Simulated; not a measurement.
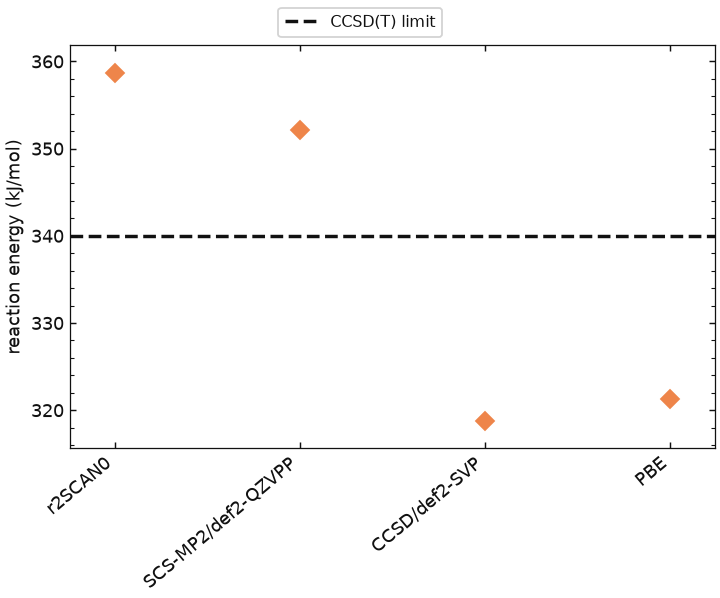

Electronic reaction energy of Si₂H₆O ([SiH3]O[SiH3]) → SiH₄O (O[SiH3]) + SiH₂ ([SiH2]) [singlet] (SMILES in brackets) at several levels (functionals in def2-TZVPP unless a basis is named), isolated molecules at PBE0-D4 triple-zeta geometries, minima by their frequencies, no zero-point or thermal terms. The line is frozen-core CCSD(T) at the basis limit (MP2 extrapolated from triple and quadruple zeta, plus CCSD(T) less MP2 in a smaller set). The distance of SCS-MP2/def2-QZVPP and CCSD/def2-SVP to the limit includes basis error. The limit lies 6.7 kJ/mol from CCSD(T)/def2-TZVPP, so the line itself is uncertain by a part of that.

What range do the values span, the line included?

Answer. From 318.8 kJ/mol (CCSD/def2-SVP) to 358.6 kJ/mol (r2SCAN0).

What do zero-point energy and temperature add?

Answer. Zero-point change −12.0 kJ/mol; at 298.15 K and 1 bar the CCSD(T) limit plus thermal terms gives an enthalpy of reaction of 331.9 and a free energy of 292.1 kJ/mol (harmonic PBE0-D4 modes, ideal gas).
